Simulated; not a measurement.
**Br$_{2}$H$_{2}$O$_{2}$Ti (SMILES [OH][Ti]([OH])([Br])[Br]): density, localisation and related maps**

```xyz
7

Br   -2.7188   -1.3724    0.1250
Br   -1.4540    1.0171   -2.6449
O    -1.7062    1.7819    0.6081
O     0.3577   -0.0601   -0.0401
Ti   -1.2722    0.4219   -0.3709
H    -1.5880    2.4858    1.2507
H     1.1994   -0.0604    0.4223
```

Geometry: PBE0-D4/def2-SVP.

Computed with isolated molecule in a Gaussian basis; Kohn-Sham density functional theory, functional PBE0.

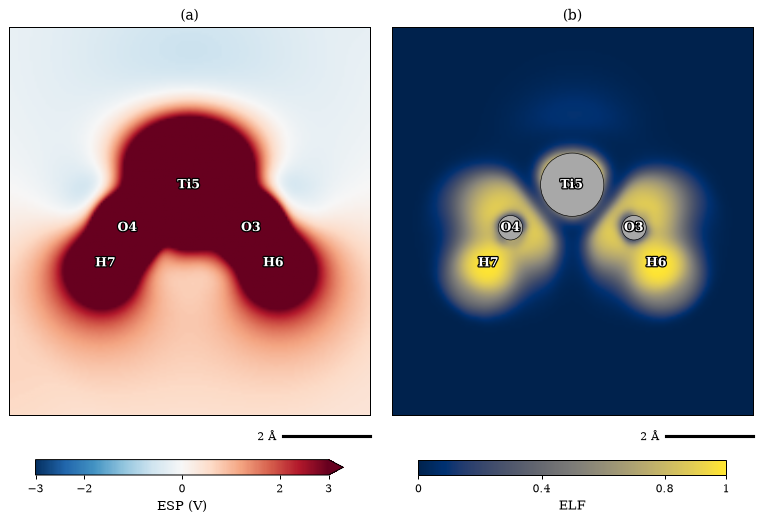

Figure 1. (a) electrostatic potential; (b) ELF on the plane of atoms Ti5, O3 and H6. Grey discs cover the atomic cores in the ELF map.

What does the map show?

Atoms in the plane: O, Ti and H. Ti–O (1.73 Å): the ELF peaks at about 0.80 in the valence shell of O, 0.5 Å from its nucleus, and drops to about 0.25 between the two atoms. O–H (0.96 Å): the ELF climbs to about 1 towards the hydrogen, as it does in any bond to H (an ordinary covalent bond to hydrogen). In this plane, outside the dense part of the molecule, the potential is most negative (−0.6 V) near Br1, which lies off the plane.

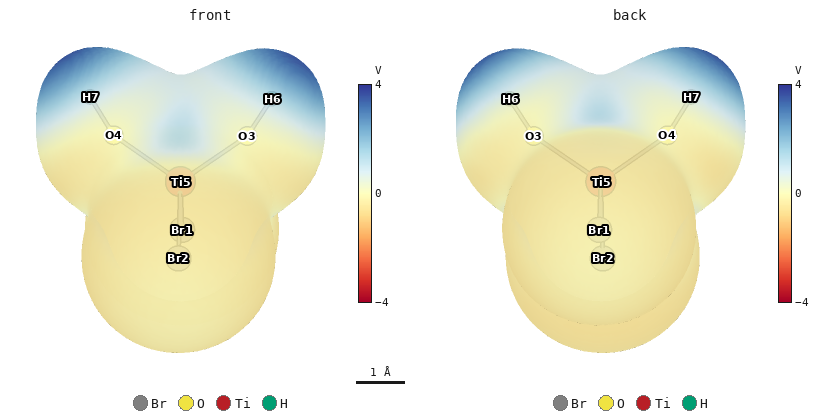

Figure 2. The molecular electrostatic potential painted on the density surface at 0.002 e/bohr³, seen from the front and from behind; red is negative and blue positive.

Describe the electrostatic potential map.

The most negative region (about −0.6 V, or −14 kcal/mol for a unit charge) lies over Br1 and Br2, the most positive (about +3.5 V, or +81 kcal/mol for a unit charge) over H6 and H7.

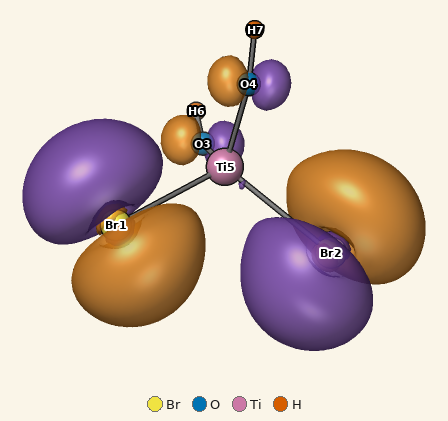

Figure 3. One frontier orbital at ±0.08 Å⁻³ᐟ² (orange and purple are the two phases), seen at an oblique angle.

Which orbital is it: HOMO or LUMO?

The HOMO, at −8.15 eV. By Hirshfeld shares it lies mainly on Br1 (about 45 %) and Br2 (about 45 %); largely a combination of lone pairs on Br1 and Br2.

The run behind this (7 atoms in its input) took 22 s of wall time on 2 threads of Arm Neoverse V2. Command: `dft run input.yaml --threads 2 --pin off --max-ram 6090MiB --events-out events.jsonl --progress --plain --runs-dir runs`. The host was shared with other jobs. The program was a development build.
